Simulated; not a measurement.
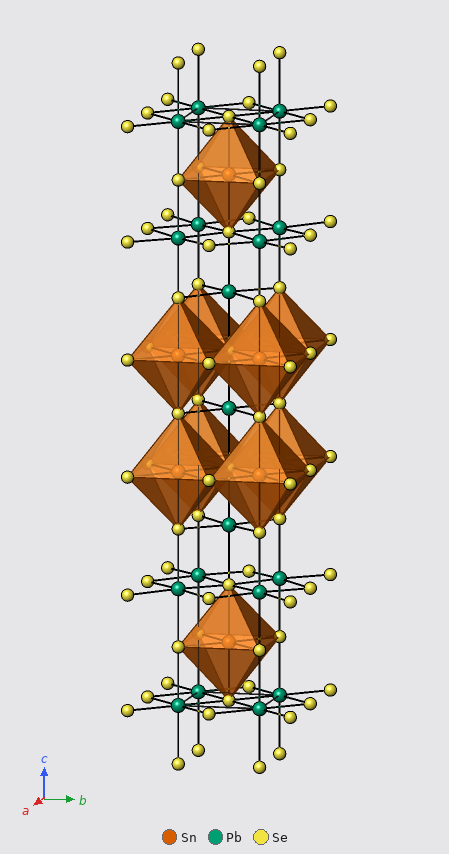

Drawn in the polyhedral manner and seen slightly off an axis. One conventional unit cell is framed, with atoms on its boundary repeated. Some atoms of the next cells are drawn as well.

Sn$_{2}$Pb$_{3}$Se$_{5}$, space group I4/mmm (No. 139), a = 4.355 Å, b = 4.355 Å, c = 30.793 Å, α = 90.00°, β = 90.00°, γ = 90.00°. Origin of the cell: a structure type filled with these elements by a generator (whether the compound takes this form wasn't checked). Earlier steps of the study, as a rule a relaxation of our own, may have changed the cell and positions, so they can lie some per cent off the listed ones. An electronic-structure calculation with the program was run on it.

This one geometry was computed with an electronic-structure code (DFT, plane waves, PAW) at three levels of theory: PBEsol, r2SCAN and PBE.

Which level gives the highest pressure at this volume, and what does that say about its equilibrium volume?

Answer. Highest: PBE (0.0 GPa), which points to the largest equilibrium volume. Lowest, with the smallest volume: PBEsol (-2.7 GPa). Levels within 0.5 GPa of each other can't be told apart.

How does the band gap change with the level of theory?

Answer. PBEsol: a gap of 0.04 eV, direct; PBE: a gap of 0.06 eV, direct; r2SCAN: a gap of 0.11 eV, direct.

Collect the results in a table.

Answer.
| level | cutoff (eV) | k-mesh of the run's cell | gap (eV) | pressure (GPa) |
| --- | --- | --- | --- | --- |
| PBEsol | 420 | 12×12×12 | 0.04 | -2.7 |
| r2SCAN | 500 | 12×12×12 | 0.11 | -1.0 |
| PBE | 420 | 12×12×12 | 0.06 | 0.0 |

Gaps are taken on the k-mesh, the band path or extra points of each run.

Wall times with 10 atoms in the input: PBE single point, 4.1 min; PBEsol single point, 4.6 min; r2SCAN single point, 6.7 min. They ran on 4 threads of Intel Xeon Platinum 8488C (Sapphire Rapids). Launch command: `dft run input.yaml --threads 4 --pin off --max-ram 8192MiB --backend cpu --events-out ev --progress --plain --runs-dir out`. This isn't a like-for-like benchmark. The hosts were shared with other jobs. The program was a development build.
